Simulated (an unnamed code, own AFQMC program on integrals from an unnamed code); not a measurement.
# N₂H₂ (singlet): quantum Monte Carlo beside coupled cluster at distance N1–N2 = 2.298 Å, cc-pVDZ, part 2 of 2

unnamed code, Gaussian basis, and an in-house AFQMC program on its integrals; all values are calculated; cc-pVDZ, frozen cores. The steps go on from the part before.

## (13) Phaseless AFQMC, CISD trial on UHF

It reads the integrals that the CCSD(T) run on this determinant wrote.

On the command line:

```bash
afqmc ham --method phaseless --trial cisd --walkers 60 --populations 1 --least-time 40 --time-step 0.005 --steps-per-block 50 --equilibration-blocks 40 --max-blocks 300 --target-error 0.00084 --factor-cut 1e-05 --start spin_pure --seed 2457 --release-times 0.24,0.51,0.99,1.62,2.4 --release-step 0.03 --release-every 4 --taylor-order 6
```

Standard output:

```text
orbitals 36  electrons 6 6  factors 256 of 363
reference energy -109.92958550 Eh
CCSD correlation -0.25420324 Eh in 20 cycles, weight of the determinant in the CISD state 0.8962
energy of the start -110.148280 Eh
 block  time / (1/Eh)  mean weight  energy / Eh
     1     0.250  1.0025  -110.170275
     2     0.500  0.9972  -110.179092
     3     0.750  1.0008  -110.189836
     4     1.000  1.0005  -110.195336
     5     1.250  0.9986  -110.204674
     6     1.500  1.0023  -110.198344
     7     1.750  1.0022  -110.190059
     8     2.000  1.0021  -110.193020
     9     2.250  0.9972  -110.189745
    10     2.500  1.0020  -110.191787
    11     2.750  0.9988  -110.195712
    16     4.000  1.0000  -110.194591
    21     5.250  1.0012  -110.192084
    26     6.500  0.9999  -110.204707
    31     7.750  1.0013  -110.200614
    36     9.000  1.0025  -110.203563
    41    10.250  1.0026  -110.205177
    46    11.500  0.9986  -110.192312
    51    12.750  1.0006  -110.204739
    56    14.000  1.0005  -110.193725
    61    15.250  1.0002  -110.197427
    66    16.500  0.9990  -110.190113
    71    17.750  1.0016  -110.192566
    76    19.000  0.9984  -110.196161
    81    20.250  1.0043  -110.191302
    86    21.500  1.0010  -110.196454
    91    22.750  1.0012  -110.190317
    96    24.000  1.0014  -110.200391
   101    25.250  0.9995  -110.193079
   106    26.500  0.9990  -110.191915
   111    27.750  1.0000  -110.191563
   116    29.000  0.9997  -110.184387
   121    30.250  0.9973  -110.193987
   126    31.500  1.0000  -110.193212
   131    32.750  1.0009  -110.197138
   136    34.000  0.9975  -110.197893
   141    35.250  1.0001  -110.192554
   146    36.500  1.0016  -110.195320
   151    37.750  1.0012  -110.195351
   156    39.000  0.9995  -110.187802
   161    40.250  1.0029  -110.194531
   166    41.500  0.9999  -110.205140
   171    42.750  1.0010  -110.201315
   176    44.000  0.9997  -110.195385
   181    45.250  1.0054  -110.200044
   186    46.500  0.9972  -110.216322
   191    47.750  1.0011  -110.196302
   196    49.000  0.9985  -110.201617
blocks merged  error / Eh  count
     1  0.000409  160
     2  0.000483  80
     4  0.000588  40
     8  0.000668  20
    16  0.000742  10
released: time / (1/Eh)  energy / Eh  error  mean overlap
  0.24  -110.196277  0.000823  0.9996
  0.51  -110.196261  0.000798  1.0161
  0.99  -110.197589  0.000963  0.9925
  1.62  -110.196494  0.001185  1.0027
  2.40  -110.196739  0.001775  0.9874
energy -110.195224 +/- 0.000668 Eh
```

Hardware: 1 thread of AMD EPYC 9R45 (Zen 5), shared host.

Energy -2998.5648 ± 0.0182 eV. Caveats: constraint bias not in the error.

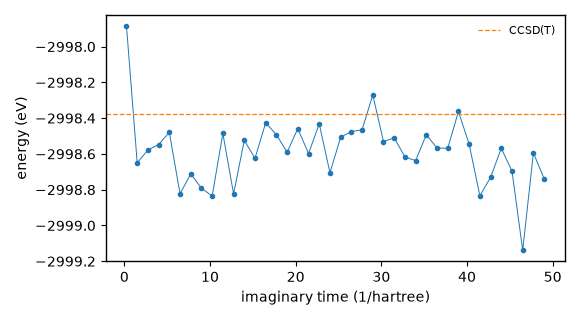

Block energies along the walk.

## (14) Phaseless AFQMC, single-determinant trial on UHF

It reads the integrals that the CCSD(T) run on this determinant wrote.

On the command line:

```bash
afqmc ham --method phaseless --trial hf --walkers 120 --populations 1 --least-time 40 --time-step 0.005 --steps-per-block 20 --equilibration-blocks 160 --max-blocks 600 --target-error 0.00252 --factor-cut 1e-05 --start spin_pure --seed 3380 --taylor-order 6
```

Standard output:

```text
orbitals 36  electrons 6 6  factors 256 of 363
reference energy -109.92958550 Eh
CCSD correlation -0.25420324 Eh in 20 cycles, weight of the determinant in the CISD state 0.8962
energy of the start -109.940419 Eh
 block  time / (1/Eh)  mean weight  energy / Eh
     1     0.100  1.0018  -110.012377
     2     0.200  1.0024  -110.061970
     3     0.300  1.0020  -110.101050
     4     0.400  1.0015  -110.133689
     5     0.500  1.0019  -110.147118
     6     0.600  1.0044  -110.167218
     7     0.700  1.0031  -110.174381
     8     0.800  1.0017  -110.189607
     9     0.900  1.0001  -110.187421
    10     1.000  0.9991  -110.184898
    15     1.500  1.0023  -110.210500
    29     2.900  0.9985  -110.217723
    43     4.300  1.0009  -110.188325
    57     5.700  1.0017  -110.232895
    71     7.100  1.0033  -110.181346
    85     8.500  0.9984  -110.212007
    99     9.900  1.0000  -110.204447
   113    11.300  0.9996  -110.186961
   127    12.700  1.0007  -110.207516
   141    14.100  0.9993  -110.204184
   155    15.500  0.9971  -110.198080
   169    16.900  1.0016  -110.161062
   183    18.300  1.0004  -110.180511
   197    19.700  1.0008  -110.213845
   211    21.100  1.0006  -110.221987
   225    22.500  0.9954  -110.189441
   239    23.900  0.9993  -110.215958
   253    25.300  0.9963  -110.190686
   267    26.700  0.9999  -110.207106
   281    28.100  1.0010  -110.206050
   295    29.500  0.9975  -110.192784
   309    30.900  0.9994  -110.223957
   323    32.300  0.9993  -110.202422
   337    33.700  0.9994  -110.205002
   351    35.100  0.9987  -110.212788
   365    36.500  1.0010  -110.183939
   379    37.900  0.9963  -110.185795
   393    39.300  1.0023  -110.216216
   407    40.700  1.0013  -110.193878
   421    42.100  0.9987  -110.217467
   435    43.500  1.0016  -110.221042
   449    44.900  0.9998  -110.207711
   463    46.300  0.9978  -110.246326
   477    47.700  1.0012  -110.220191
   491    49.100  0.9975  -110.253598
   505    50.500  1.0027  -110.199600
   519    51.900  0.9987  -110.201607
   533    53.300  1.0000  -110.206972
   547    54.700  1.0013  -110.200007
blocks merged  error / Eh  count
     1  0.000901  400
     2  0.001156  200
     4  0.001454  100
     8  0.001852  50
    16  0.001720  25
    32  0.001402  12
energy -110.200464 +/- 0.001852 Eh
```

Hardware: 1 thread of AMD EPYC 9R45 (Zen 5), shared host.

Energy -2998.7074 ± 0.0504 eV. Caveats: constraint bias not in the error.

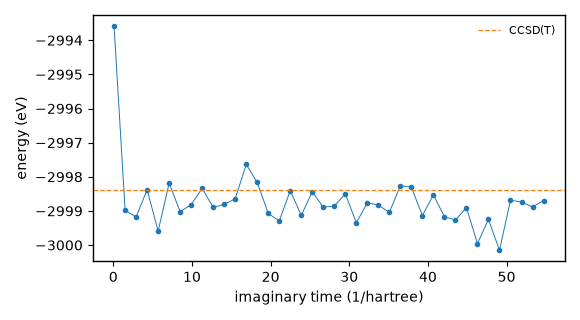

Block energies along the walk.

## (15) AFQMC on the ladder

On the UHF determinant, counted from CCSDT(Q) (a yardstick, not exact):

| level | energy (eV) | from CCSDT(Q) (kJ/mol) | statistical error (kJ/mol) |
| --- | --- | --- | --- |
| HF | -2991.3364 | +693.8 |  |
| MP2 | -2997.1341 | +134.4 |  |
| CCSD | -2998.2536 | +26.4 |  |
| CCSD(T) | -2998.3787 | +14.3 |  |
| CCSDT(Q) | -2998.5268 | 0.0 |  |
| Phaseless AFQMC, CISD trial, step 0.005, 60 walkers | -2998.5648 | -3.7 | 1.8 |
| Phaseless AFQMC, single-determinant trial, step 0.005, 120 walkers | -2998.7074 | -17.4 | 4.9 |

The functionals' totals stand on their own zeros and serve differences with other points: PBE -3002.008 eV; r2SCAN -3004.250 eV; PBE0 -3002.311 eV; B3LYP -3005.795 eV; wB97M-V -3004.468 eV; B2PLYP -3002.852 eV.

## (16) What came out

The summary covers parts 1 to 2.

| quantity | value |
| --- | --- |
| CCSD(T) on UHF from CCSDT(Q) | +14.3 kJ/mol |
| Phaseless AFQMC, CISD trial on UHF from CCSDT(Q) | -3.7 ± 1.8 kJ/mol |
| Phaseless AFQMC, single-determinant trial on UHF from CCSDT(Q) | -17.4 ± 4.9 kJ/mol |

In words: On UHF the phaseless walk with the CISD trial lies -3.7 kJ/mol from CCSDT(Q), within three error bars. Error bars are statistical and leave out the constraint, the time step and what remains of the start.
